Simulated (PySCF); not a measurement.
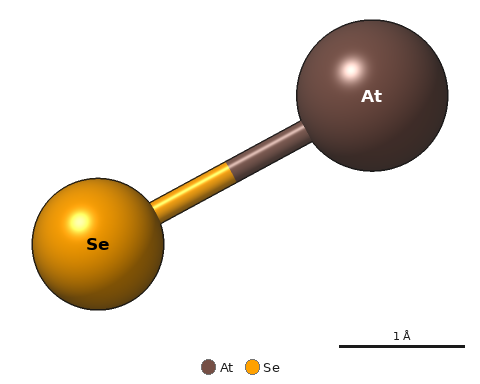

A diatomic species, drawn at its PBE/cc-pVDZ(-PP) (UKS) bond length. The species has charge +1 and is a spin triplet. Singly occupied orbitals: π↑↑. Program: PySCF 2.14.0; At cc-pVDZ-PP with ECP60, Se cc-pVDZ-PP with ECP10; scalar-relativistic core potentials.

Give the equilibrium distance, the harmonic wavenumber and the dissociation energy to ground-configuration atoms with MP2/cc-pVDZ(-PP) (UHF); PBE/cc-pVDZ(-PP) (UKS).

The species is SeAt(+).

| level | r_e (Å) | ω_e (cm⁻¹) | D_e (eV) |
| --- | --- | --- | --- |
| MP2/cc-pVDZ(-PP) (UHF) | 2.442 | 306 | 2.79 |
| PBE/cc-pVDZ(-PP) (UKS) | 2.498 | 264 | 4.07 |
